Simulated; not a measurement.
Molecular dynamics, with input and output: CH₃Cl (part 1 of 2)

The run: molecular dynamics of CH₃Cl (disordered cell, 30 atoms in the cell). Method and program: DFT r2SCAN-D3(BJ), scalar-relativistic, plane waves, PAW, no spin polarisation.

It belongs to a series of runs on one base structure; here: dynamics from the last frame of the run before. Figures and captions count atoms from 1; the log counts them from 0 in places.

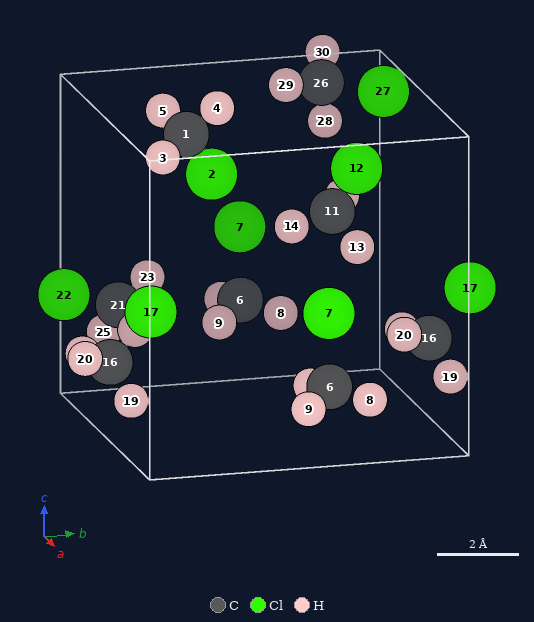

**Figure 1.** The starting structure (spheres-only view of the cell of the calculation, seen slightly off an axis; atoms are numbered from 1 in the order of the input).

**The input**
```yaml
crystal:
  lattice:
    - [8.203132, 0.0, 0.0]
    - [0.0, 8.203132, 0.0]
    - [0.0, 0.0, 8.203132]
  atoms:
    - { symbol: C, position: [0.55464165, 0.23951702, 0.94451441] }
    - { symbol: Cl, position: [0.45571738, 0.34617465, 0.78443504] }
    - { symbol: H, position: [0.63618804, 0.14292765, 0.90117681] }
    - { symbol: H, position: [0.59359708, 0.32503477, 1.03052817] }
    - { symbol: H, position: [0.44588426, 0.19655283, 0.99249919] }
    - { symbol: C, position: [0.99978418, 0.56391191, 0.24926361] }
    - { symbol: Cl, position: [0.9974727, 0.56256651, 0.4786061] }
    - { symbol: H, position: [1.01889418, 0.68503305, 0.20483517] }
    - { symbol: H, position: [1.09580196, 0.47101531, 0.21209392] }
    - { symbol: H, position: [0.87569141, 0.53880539, 0.22166339] }
    - { symbol: C, position: [0.44695436, 0.72691241, 0.63619778] }
    - { symbol: Cl, position: [0.57183087, 0.76820293, 0.80194596] }
    - { symbol: H, position: [0.52391519, 0.78361227, 0.54118013] }
    - { symbol: H, position: [0.42049817, 0.60707092, 0.59119068] }
    - { symbol: H, position: [0.33243912, 0.78951722, 0.65038657] }
    - { symbol: C, position: [0.65476621, 0.97260853, 0.27687733] }
    - { symbol: Cl, position: [0.70246135, 1.08714533, 0.43909729] }
    - { symbol: H, position: [0.53687189, 0.91939825, 0.27685184] }
    - { symbol: H, position: [0.67017135, 1.03439891, 0.15591121] }
    - { symbol: H, position: [0.73301526, 0.87258615, 0.3167173] }
    - { symbol: C, position: [0.04141308, 0.16962944, 0.27587512] }
    - { symbol: Cl, position: [0.10816603, -0.01947697, 0.34012456] }
    - { symbol: H, position: [-0.00046744, 0.27289858, 0.34321614] }
    - { symbol: H, position: [0.14864691, 0.19212497, 0.2241872] }
    - { symbol: H, position: [-0.03045841, 0.14432388, 0.17388009] }
    - { symbol: C, position: [0.03079143, 0.8090977, 0.92112599] }
    - { symbol: Cl, position: [0.21151884, 0.95282762, 0.93142234] }
    - { symbol: H, position: [0.00254895, 0.82812001, 0.79216995] }
    - { symbol: H, position: [0.08256513, 0.68330032, 0.93694465] }
    - { symbol: H, position: [-0.07859892, 0.84306794, 0.98505155] }
basis:
  ecutwfc: 500.0
kpoints:
  mp_grid: { grid: [1, 1, 1] }
hamiltonian:
  xc: r2scan
  dispersion: d3bj
scf:
  occupations: { method: fermi_dirac, width: 0.02 }
  lower_state_search: "off"
md:
  timestep: 0.75
  n_steps: 30
  ensemble: nvt_langevin
  temperature: 1500.0
  initial_velocities: maxwell_boltzmann
  seed: 208849
  friction: 0.02
```

Machine: 1 thread of Arm Neoverse V2, 24 GiB of memory available, shared host.

Command:
```bash
dft run input.yaml --threads 1 --pin off --max-ram 3072MiB --backend cpu --events-out ev --progress --plain --runs-dir out
```

**The program's output**
```
Warning: md: disabling space-group detection — thermal motion breaks the input geometry's symmetry, so no spatial operation reduces the k-mesh or symmetrises the density; time reversal is kept, so that k and −k are solved as one point where they differ and the mesh holds both, and exact exchange and, on two spinor components, a DFT+U term hold to it where the run has them: on two components no moment then forms, and a state that bears one, which a typed moment (crystal.atoms[].spin; refused beside efield: under a hybrid functional) reaches, can lie lower, under hf by electronvolts; crystal.symmetry.detect: false (a key that needs symmetry detection or time reversal refuses this as the deck is read) with time_reversal: false beside it drops time reversal too
Warning: the engine holds no damping parameters fitted to this dispersion correction and functional, so the run takes those fitted to r2scan beside the three-body term, which d3bj leaves out (hamiltonian.dispersion, under Limitations)
Engine: dft, aarch64-unknown-linux-gnu
Pseudopotentials: kind: paw
Pseudopotential: C, paw, valence charge 4, recommended cutoff 500 eV (meta_gga), C.paw
Pseudopotential: Cl, paw, valence charge 7, recommended cutoff 500 eV (meta_gga), Cl.paw
Pseudopotential: H, paw, valence charge 1, recommended cutoff 500 eV (meta_gga), H.paw
Functional definition: r2SCAN
  parameter k0 = 0.174
  parameter k1 = 0.065
  parameter a1 = 4.9479
  exchange = r2scan_x(k0 = k0, k1 = k1, a1 = a1)
  correlation = r2scan_c
Crystal: 30 atoms, lattice volume = 552.000 Å³
Basis set: ecut = 500 eV, 13949 PW (Γ), exchange–correlation on 240×240×240 points (64 copies of the dense FFT grid, shifted against one another)
Bands: 72, of which v1, the nominal top of the filled ones, is band 42 counted from 1 (41 counted from 0)
Symmetry: 1 space group operations
k-points: 1
Non-local potential: C, projectors of the file, l = 0: 2, l = 1: 2, l = 2: 1
Non-local potential: Cl, projectors of the file, l = 0: 2, l = 1: 2, l = 2: 2
Non-local potential: H, projectors of the file, l = 0: 2, l = 1: 1
PAW form: soft (Blöchl's): semilocal exchange-correlation on the pseudo side does not see the compensation charge
PAW frozen core: C, regenerated for the run's functional (the file was generated under x = pbe(κ = 0.804, μ = 0.2195149727645171), c = pbe(β = 0.06672455060314922))
PAW frozen core: Cl, regenerated for the run's functional (the file was generated under x = pbe(κ = 0.804, μ = 0.2195149727645171), c = pbe(β = 0.06672455060314922))
PAW one-centre angular grid: C, 302 points (default); XC on 239 of its mesh's 2573 points in the sphere
PAW one-centre angular grid: Cl, 302 points (default); XC on 160 Gauss nodes
PAW one-centre angular grid: H, 302 points (default); XC on 160 Gauss nodes
Initial density: superposition of atomic densities (neutral atoms: chi_scale 0, normalization atom), corrected by the library's trained network
Initial wavefunctions: pseudopotential atomic-orbital guess
Functional: x = r2scan, c = r2scan; τ floored in thin density (d = 2e-4 eV/Å³)
SCF iter   1: F=-8303.738947 eV  HF=-8304.347207 eV  |F-HF|=6.08e-1  |Δ(HF+E_count)|=         —  Δρ=4.26e-3  dr2=1.10e-1  dr2_τ=1.46e0  ethr=1.77e-3  ⟨swp⟩=6.0  Hψ=345  notcnv=0  defer=14
preconditioner: auto → Resta (q_TF=auto, 1.993 Å⁻¹)  ε∞=2.0  [insulator: Δε(μ)=5.533 eV  Ē_g=14.435 eV  σ=0.020 eV  W_gap=1.00  n_scr=80 (ndim 8)  ℏωp=14.5 eV  f_vac=0.328  D(μ)=0.00/eV (n_scr^D=0)  ε∞_Penn≈2.0]
SCF iter   2: F=-8303.787631 eV  HF=-8303.786405 eV  |F-HF|=1.23e-3  |Δ(HF+E_count)|=   5.61e-1  Δρ=2.27e-3  dr2=2.71e-2  dr2_τ=1.23e-3  ethr=1.31e-4  ⟨swp⟩=3.0  Hψ=137  notcnv=0  defer=26
SCF iter   3: F=-8303.791279 eV  HF=-8303.788929 eV  |F-HF|=2.35e-3  |Δ(HF+E_count)|=   2.52e-3  Δρ=5.73e-4  dr2=3.20e-3  dr2_τ=3.70e-4  ethr=3.23e-5  ⟨swp⟩=3.0  Hψ=86  notcnv=0  defer=3
automatic band count: iteration 3 solves 49 bands in place of 72: the levels show a gap, and the empty bands left out lie too high to hold charge; the band table lists the bands solved (type scf.n_extra_bands for more)
SCF iter   4: F=-8303.792105 eV  HF=-8303.791172 eV  |F-HF|=9.34e-4  |Δ(HF+E_count)|=   2.24e-3  Δρ=1.92e-4  dr2=3.85e-4  dr2_τ=4.51e-5  ethr=3.81e-6  ⟨swp⟩=3.0  Hψ=96  notcnv=0  defer=3
SCF iter   5: F=-8303.792218 eV  HF=-8303.792018 eV  |F-HF|=2.00e-4  |Δ(HF+E_count)|=   8.46e-4  Δρ=8.41e-5  dr2=5.35e-5  dr2_τ=3.55e-6  ethr=4.58e-7  ⟨swp⟩=2.0  Hψ=88  notcnv=0  defer=3
SCF iter   6: F=-8303.792236 eV  HF=-8303.792215 eV  |F-HF|=2.02e-5  |Δ(HF+E_count)|=   1.97e-4  Δρ=1.85e-5  dr2=3.44e-6  dr2_τ=3.02e-7  ethr=6.36e-8  ⟨swp⟩=2.0  Hψ=90  notcnv=0  defer=3
SCF iter   7: F=-8303.792185 eV  HF=-8303.792184 eV  |F-HF|=1.49e-6  |Δ(HF+E_count)|=   3.16e-5  Δρ=5.25e-6  dr2=2.15e-7  dr2_τ=1.27e-8  ethr=4.10e-9  ⟨swp⟩=2.0  Hψ=85  notcnv=0  defer=3
SCF iter   8: F=-8303.792185 eV  HF=-8303.792185 eV  |F-HF|=5.71e-8  |Δ(HF+E_count)|=   1.53e-6  Δρ=2.20e-6  dr2=3.73e-8  dr2_τ=3.63e-9  ethr=3.57e-11  ⟨swp⟩=5.0  Hψ=209  notcnv=0
SCF iter   9: F=-8303.792185 eV  HF=-8303.792185 eV  |F-HF|=7.81e-9  |Δ(HF+E_count)|=   6.65e-8  Δρ=8.55e-7  dr2=5.86e-9  dr2_τ=6.27e-10  ethr=3.57e-11  ⟨swp⟩=5.0  Hψ=196  notcnv=0
SCF 1 converged in 9 iterations: F = -8303.792185 eV  dr2 = 5.86e-9
  greatest PAW one-centre occupation: 0.932 electrons in one spin orbital (limit 2), on the Cl atom at site 16 (counted from 0), in its partial waves of l = 0
md step     0: t =     0.00 fs  T =  1450.0 K  F+E_penalty+E_count = -8303.79218529 eV  E_kin = 5.622810 eV  (9 SCF iters)
Initial density: handed on by an earlier stage of this run
Initial wavefunctions: those handed on with the density
iter 1 solved again at ethr=1.71e-4 eV; its pass at ethr=3.10e-3 eV (dr2=1.43e-1 eV) is discarded
SCF iter   1: F=-8303.291900 eV  HF=-8303.343299 eV  |F-HF|=5.14e-2  |Δ(HF+E_count)|=         —  Δρ=7.32e-3  dr2=1.61e-1  dr2_τ=3.46e-2  ethr=1.71e-4  ⟨swp⟩=3.0  Hψ=285  notcnv=0
automatic band count: iteration 1 solves 49 bands in place of 72: the levels show a gap, and the empty bands left out lie too high to hold charge; the band table lists the bands solved (type scf.n_extra_bands for more)
preconditioner: auto → Resta (q_TF=auto, 1.993 Å⁻¹)  ε∞=2.4  [insulator: Δε(μ)=5.506 eV  Ē_g=12.171 eV  σ=0.020 eV  W_gap=1.00  n_scr=80 (ndim 8)  ℏωp=14.5 eV  f_vac=0.342  D(μ)=0.00/eV (n_scr^D=0)  ε∞_Penn≈2.4]
SCF iter   2: F=-8303.328444 eV  HF=-8303.328976 eV  |F-HF|=5.31e-4  |Δ(HF+E_count)|=   1.43e-2  Δρ=3.42e-3  dr2=2.62e-2  dr2_τ=2.73e-3  ethr=1.71e-4  ⟨swp⟩=3.0  Hψ=98  notcnv=0
SCF iter   3: F=-8303.330816 eV  HF=-8303.330801 eV  |F-HF|=1.43e-5  |Δ(HF+E_count)|=   1.83e-3  Δρ=7.74e-4  dr2=1.67e-3  dr2_τ=4.56e-4  ethr=3.12e-5  ⟨swp⟩=3.0  Hψ=93  notcnv=0
SCF iter   4: F=-8303.331110 eV  HF=-8303.331067 eV  |F-HF|=4.26e-5  |Δ(HF+E_count)|=   2.66e-4  Δρ=1.22e-4  dr2=9.07e-5  dr2_τ=6.45e-6  ethr=1.99e-6  ⟨swp⟩=2.0  Hψ=98  notcnv=0
SCF iter   5: F=-8303.331110 eV  HF=-8303.331102 eV  |F-HF|=7.63e-6  |Δ(HF+E_count)|=   3.53e-5  Δρ=3.60e-5  dr2=1.04e-5  dr2_τ=1.16e-6  ethr=1.08e-7  ⟨swp⟩=2.0  Hψ=87  notcnv=0
SCF iter   6: F=-8303.331056 eV  HF=-8303.331054 eV  |F-HF|=2.49e-6  |Δ(HF+E_count)|=   4.85e-5  Δρ=1.34e-5  dr2=1.52e-6  dr2_τ=1.12e-7  ethr=1.24e-8  ⟨swp⟩=2.0  Hψ=87  notcnv=0
SCF iter   7: F=-8303.331057 eV  HF=-8303.331057 eV  |F-HF|=2.25e-7  |Δ(HF+E_count)|=   2.73e-6  Δρ=3.67e-6  dr2=1.26e-7  dr2_τ=1.36e-8  ethr=1.81e-9  ⟨swp⟩=2.0  Hψ=85  notcnv=0
SCF iter   8: F=-8303.331057 eV  HF=-8303.331057 eV  |F-HF|=3.17e-8  |Δ(HF+E_count)|=   2.38e-7  Δρ=1.09e-6  dr2=8.04e-9  dr2_τ=4.16e-10  ethr=3.57e-11  ⟨swp⟩=5.0  Hψ=207  notcnv=0
SCF 2 converged in 8 iterations: F = -8303.331057 eV  dr2 = 8.04e-9
md step     1: t =     0.75 fs  T =  1420.5 K  F+E_penalty+E_count = -8303.33105693 eV  E_kin = 5.508358 eV  (8 SCF iters, 3 dispersion substeps)
[... from here on the SCF iterations and repeated set-up lines of each step are left out, up to the last step ...]
md step     2: t =     1.50 fs  T =  1202.4 K  F+E_penalty+E_count = -8302.72976872 eV  E_kin = 4.662555 eV  (8 SCF iters, 3 dispersion substeps)
md step     3: t =     2.25 fs  T =  1053.5 K  F+E_penalty+E_count = -8302.34256070 eV  E_kin = 4.085404 eV  (8 SCF iters, 3 dispersion substeps)
md step     4: t =     3.00 fs  T =  1084.2 K  F+E_penalty+E_count = -8302.41743629 eV  E_kin = 4.204126 eV  (8 SCF iters, 3 dispersion substeps)
md step     5: t =     3.75 fs  T =  1141.4 K  F+E_penalty+E_count = -8302.71697318 eV  E_kin = 4.426105 eV  (6 SCF iters, 3 dispersion substeps)
md step     6: t =     4.50 fs  T =  1137.6 K  F+E_penalty+E_count = -8302.86408447 eV  E_kin = 4.411203 eV  (6 SCF iters, 3 dispersion substeps)
md step     7: t =     5.25 fs  T =  1150.1 K  F+E_penalty+E_count = -8302.82627161 eV  E_kin = 4.459745 eV  (7 SCF iters, 3 dispersion substeps)
md step     8: t =     6.00 fs  T =  1047.2 K  F+E_penalty+E_count = -8302.71411648 eV  E_kin = 4.060740 eV  (6 SCF iters, 3 dispersion substeps)
md step     9: t =     6.75 fs  T =  1080.4 K  F+E_penalty+E_count = -8302.65891543 eV  E_kin = 4.189722 eV  (6 SCF iters, 3 dispersion substeps)
md step    10: t =     7.50 fs  T =  1135.7 K  F+E_penalty+E_count = -8302.75899022 eV  E_kin = 4.404194 eV  (8 SCF iters, 3 dispersion substeps)
md step    11: t =     8.25 fs  T =  1236.1 K  F+E_penalty+E_count = -8303.10756721 eV  E_kin = 4.793245 eV  (7 SCF iters, 3 dispersion substeps)
md step    12: t =     9.00 fs  T =  1486.3 K  F+E_penalty+E_count = -8303.62862245 eV  E_kin = 5.763431 eV  (6 SCF iters, 3 dispersion substeps)
md step    13: t =     9.75 fs  T =  1585.0 K  F+E_penalty+E_count = -8304.09898925 eV  E_kin = 6.146254 eV  (7 SCF iters, 3 dispersion substeps)
md step    14: t =    10.50 fs  T =  1668.6 K  F+E_penalty+E_count = -8304.32469413 eV  E_kin = 6.470307 eV  (7 SCF iters, 3 dispersion substeps)
md step    15: t =    11.25 fs  T =  1596.6 K  F+E_penalty+E_count = -8304.21807585 eV  E_kin = 6.191193 eV  (7 SCF iters, 3 dispersion substeps)
md step    16: t =    12.00 fs  T =  1411.9 K  F+E_penalty+E_count = -8303.86706299 eV  E_kin = 5.475090 eV  (7 SCF iters, 3 dispersion substeps)
md step    17: t =    12.75 fs  T =  1314.3 K  F+E_penalty+E_count = -8303.51159738 eV  E_kin = 5.096521 eV  (7 SCF iters, 3 dispersion substeps)
md step    18: t =    13.50 fs  T =  1328.5 K  F+E_penalty+E_count = -8303.34589618 eV  E_kin = 5.151720 eV  (7 SCF iters, 3 dispersion substeps)
md step    19: t =    14.25 fs  T =  1375.7 K  F+E_penalty+E_count = -8303.35917410 eV  E_kin = 5.334532 eV  (7 SCF iters, 3 dispersion substeps)
md step    20: t =    15.00 fs  T =  1352.0 K  F+E_penalty+E_count = -8303.25070820 eV  E_kin = 5.242972 eV  (9 SCF iters, 3 dispersion substeps)
md step    21: t =    15.75 fs  T =  1278.7 K  F+E_penalty+E_count = -8302.92563833 eV  E_kin = 4.958398 eV  (7 SCF iters, 3 dispersion substeps)
md step    22: t =    16.50 fs  T =  1224.4 K  F+E_penalty+E_count = -8302.42729862 eV  E_kin = 4.748091 eV  (6 SCF iters, 3 dispersion substeps)
md step    23: t =    17.25 fs  T =  1111.7 K  F+E_penalty+E_count = -8301.89214274 eV  E_kin = 4.310996 eV  (7 SCF iters, 3 dispersion substeps)
md step    24: t =    18.00 fs  T =  1059.0 K  F+E_penalty+E_count = -8301.51295720 eV  E_kin = 4.106499 eV  (7 SCF iters, 3 dispersion substeps)
md step    25: t =    18.75 fs  T =  1042.7 K  F+E_penalty+E_count = -8301.37349582 eV  E_kin = 4.043287 eV  (7 SCF iters, 3 dispersion substeps)
md step    26: t =    19.50 fs  T =  1022.3 K  F+E_penalty+E_count = -8301.47642438 eV  E_kin = 3.964405 eV  (7 SCF iters, 3 dispersion substeps)
md step    27: t =    20.25 fs  T =  1216.2 K  F+E_penalty+E_count = -8301.75873185 eV  E_kin = 4.716107 eV  (7 SCF iters, 3 dispersion substeps)
md step    28: t =    21.00 fs  T =  1304.5 K  F+E_penalty+E_count = -8302.10214809 eV  E_kin = 5.058505 eV  (7 SCF iters, 3 dispersion substeps)
md step    29: t =    21.75 fs  T =  1387.9 K  F+E_penalty+E_count = -8302.37870080 eV  E_kin = 5.381879 eV  (7 SCF iters, 3 dispersion substeps)
automatic band count: iteration 1 solves 48 bands in place of 72: the levels show a gap, and the empty bands left out lie too high to hold charge; the band table lists the bands solved (type scf.n_extra_bands for more)
preconditioner: auto → Resta (q_TF=auto, 1.993 Å⁻¹)  ε∞=2.6  [insulator: Δε(μ)=4.217 eV  Ē_g=11.361 eV  σ=0.020 eV  W_gap=1.00  n_scr=80 (ndim 8)  ℏωp=14.5 eV  f_vac=0.325  D(μ)=0.00/eV (n_scr^D=0)  ε∞_Penn≈2.6]
md step    30: t =    22.50 fs  T =  1448.5 K  F+E_penalty+E_count = -8302.48117124 eV  E_kin = 5.616997 eV  (9 SCF iters, 3 dispersion substeps)
preconditioner: auto → Resta (q_TF=auto, 1.993 Å⁻¹)  ε∞=2.0  [insulator: Δε(μ)=4.318 eV  Ē_g=14.352 eV  σ=0.020 eV  W_gap=1.00  n_scr=80 (ndim 8)  ℏωp=14.5 eV  f_vac=0.325  D(μ)=0.00/eV (n_scr^D=0)  ε∞_Penn≈2.0]
[...]
SCF 32 converged in 2 iterations: F = -8302.481171 eV  dr2 = 2.30e-9
```

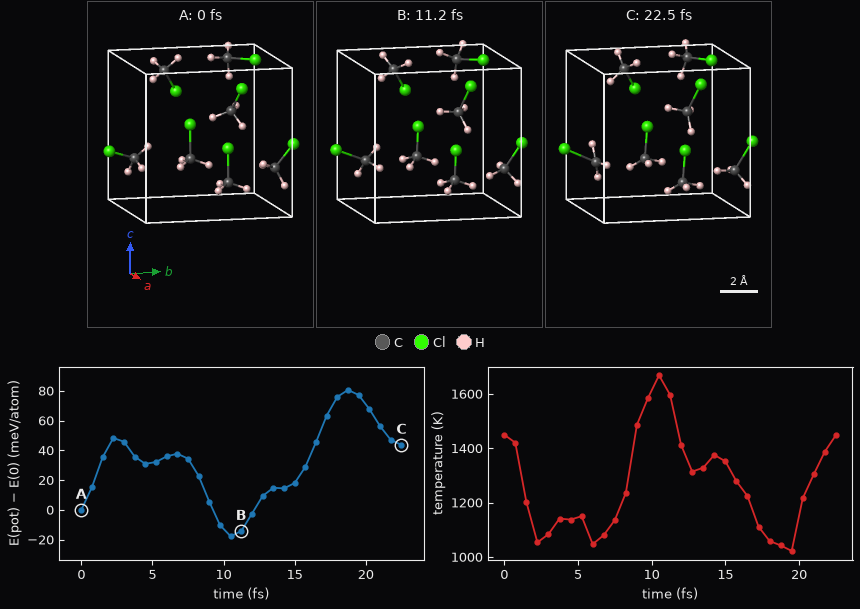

**Figure 2.** Frames of the molecular dynamics (ball-and-stick, simulation cell, seen slightly off an axis) above the curves, on which the letters mark them. The trajectory kept here has 31 frames over 22.5 fs. The temperature starts at 1450 K, ranges from 1022 to 1669 K and averages 1280 K over the second half. The potential energy ends 43.7 meV/atom above its first value. With the common drift removed, the root-mean-square displacement is 0.45 Å, and H10 has moved furthest (0.82 Å).

```
SCF converged after 2 iterations
Free energy (F): -8302.481171 eV
Harris-Foulkes:  -8302.481171 eV  (|F-HF|=1.71e-8)
Internal energy: -8302.481171 eV  (E = F + TS)
E sigma→0 (E₀):  -8302.481171 eV
Fermi energy:    -0.791023 eV
--- Per-component energies (eV) ---
  E_band       = -731.844105
  E_kinetic    = 1752.402420
  E_local      = -4906.405730  (includes V_loc(G=0)·N_el)
  E_nonlocal   = 362.717735
  E_hartree    = 1715.319767
  E_xc         = -1065.147077
  E_vxc        = -1426.729207  (∫ρ·V_xc dr)
  E_paw        = -4614.161502  (= ΣΔE_a)
  E_vpaw       = -25.471003  (= ΣTr[D̂ρ^β])
  E_aug_tail   = -0.008643  (compensation charges beyond the density's cutoff)
  E_vtau       = 81.010308  (kinetic-family band-sum trace: ∫τ·v_τ [+ j·A + Jᵃ·Aᵃ] dr)
  E_ewald      = -1545.586842
  E_disp       = -0.644215  (pairwise vdW)
  E_core_change = -0.967083  (= ΣΔE_core)
  E_smearing   = -0.000000  (= −TS)
  E_closure    = 0.000000  (closes the sum)
  Σ components = -8302.481171   (vs F -8302.481171, Δ=0.00e0)
```

Cost: the r2SCAN-D3(BJ) dynamics run behind this (30 atoms in its input) took 18 min on one thread of Arm Neoverse V2. The machine was shared with other jobs. The program was a development build.
